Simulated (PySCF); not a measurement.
## Electronic structure of GaO (doublet) in real space

```xyz
2

Ga    0.0000    0.0000   -0.3221
O     0.0000    0.0000    1.3879
```

The calculation used PySCF, PBE0/cc-pVTZ(-PP), non-relativistic Hamiltonian with scalar-relativistic core potentials where named, at a bond length of 1.710 Å.

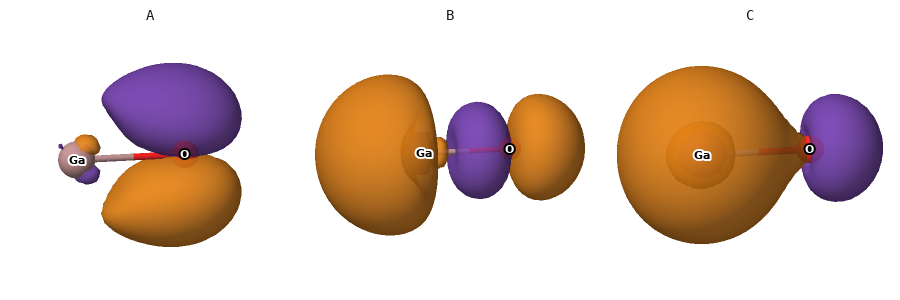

Figure 1. Three frontier β-spin orbitals, each drawn at the value that holds 80 % of its norm (orange and purple are the two phases), in no order; of a degenerate pair one member is drawn.

> Name the orbitals and rank them from lowest to highest energy.

Orbital C: σ, occupied in this spin, −9.90 eV; shared between the atoms (Ga 65 %, O 35 %).
Orbital A: π, occupied in this spin, −7.89 eV; mainly on O (85 %).
Orbital B: σ, empty in this spin, −4.23 eV; shared between the atoms (Ga 55 %, O 45 %).

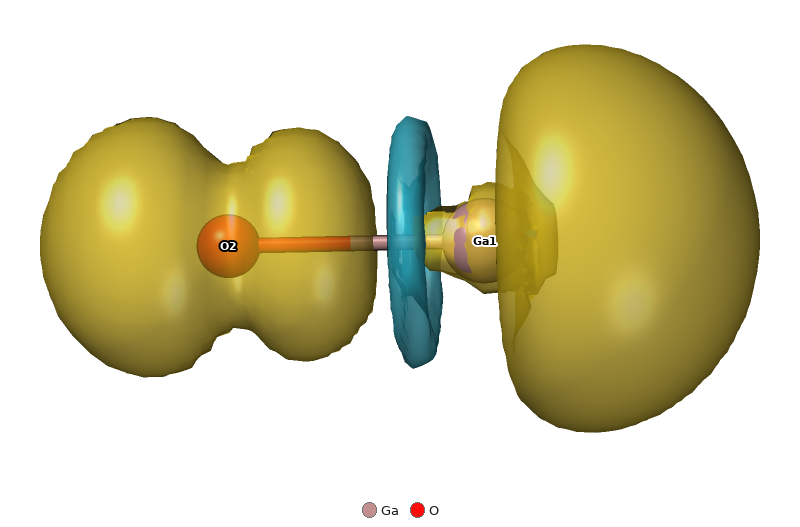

Figure 2. Isosurfaces of the spin density at +0.02 (yellow) and −0.02 e/Å³ (cyan), seen from one side.

> Describe the spin distribution.

The unpaired spin (1 electron) lies mostly on O2 (about 0.6) and Ga1 (about 0.4), in electrons by Hirshfeld's partition.

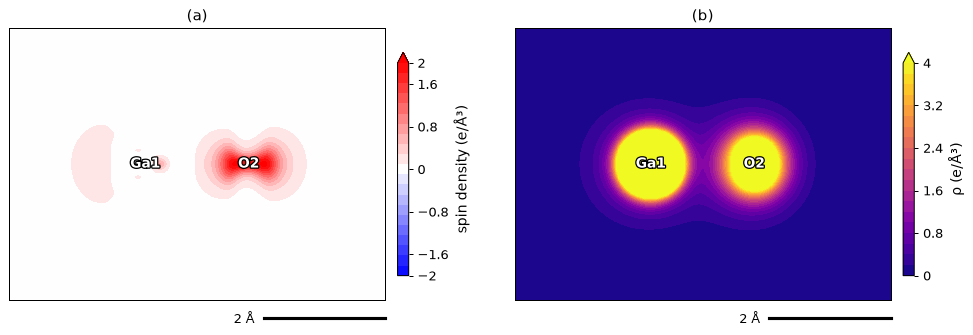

Figure 3. (a) spin density (α minus β); (b) total electron density on a plane that holds the molecular axis.

> Interpret the plot.

The section cuts through Ga and O sites. Ga–O (1.71 Å): ρ is about 1 e/Å³ halfway.
